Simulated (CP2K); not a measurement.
# Core excitations of sulfuric acid at the O K edge

The O K edge of one free molecule of sulfuric acid (H₂SO₄), computed by linear-response time-dependent DFT in CP2K (PBE with 45 % exact exchange, aug-cc-pVDZ basis) at a relaxed geometry; the core level is corrected by the GW2X method. Each line is drawn as a Gaussian of 0.6 eV full width. Dashed lines mark the ionisation thresholds.

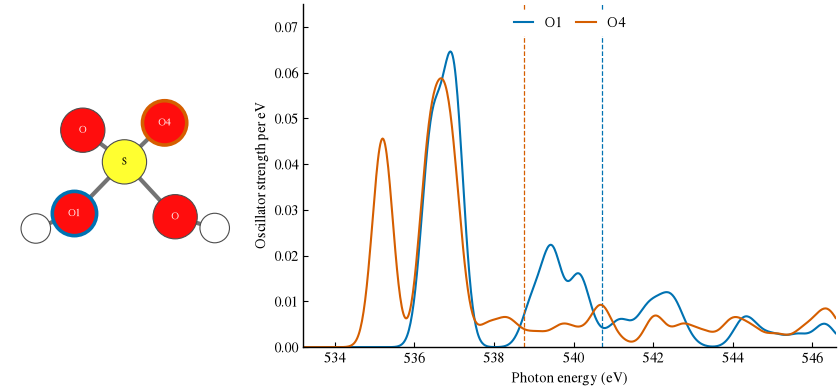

The first maxima lie at 535.2 eV for O4 (bonded to S) and 536.9 eV for O1 (bonded to S and H). The level of O1 is the deepest: its ionisation energy, 540.7 eV, exceeds that of O4 by 2.0 eV. O1 and O4 stand for several atoms each with the same bonds; the curves are for one atom. Measured lines are widened by vibrations, which aren't included, and lines and thresholds may lie up to about 3 eV away. Past the threshold the finite basis replaces the continuum by separate lines, which shouldn't be read one by one.

Measured cost: 18 s on 2 threads of Arm Neoverse V1, shared host (CP2K, core-level spectrum, PBEh(45%), all-electron, H2O4S, 7 atoms, basis aug-cc-pVDZ).
